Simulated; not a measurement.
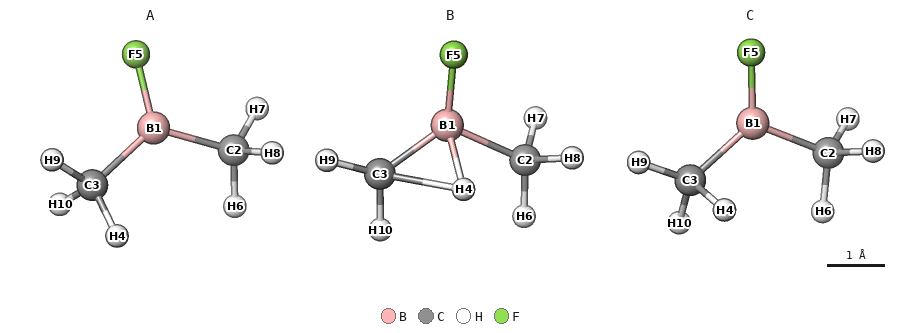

3 geometries from one relaxation of C2H6BF (started from a transition state, displaced along its imaginary mode), in shuffled order. The picture is a ball-and-stick view, seen at a tilt.

All numbers below come from RKS PBE0-D4/def2-TZVP. Settings: force threshold 0.005 eV/Å; at most 200 steps.

Put them in the order of the run, from the start to the converged end.

B, C, A. They are steps 0, 5, 38, at +2.716 eV, +0.191 eV relative to the last. H4 moves most after the best rigid fit: 1.18 Å. By element the largest moves are H 1.18 Å, F 0.71 Å, C 0.39 Å, B 0.18 Å. Among the contacts that change: B1–H4 1.314 → 2.226 Å, C3–H4 1.582 → 1.092 Å, B1–C3 1.472 → 1.563 Å, B1–C2 1.626 → 1.563 Å. Bond angles that change, for instance: B1–C2–H7 98.7° → 113.0°, B1–C3–H9 126.8° → 113.0°, B1–C3–H10 119.3° → 107.9°. Among other motions, groups turn about B1–C2 by about 30°. Over 31 accepted moves (38 points after the start) the energy falls by 2.716 eV. Largest force component: 1.6 eV/Å at the start, 0.0043 eV/Å at the end. The line search rejected the trial steps at points 16, 17, 20, 23, 24, 27, 33 of the run, counted from 0. The forces were under the threshold at step 14 (counted from 0), but the run went on from there. The run took 59 s on 4 threads of Arm Neoverse V1 (shared host).
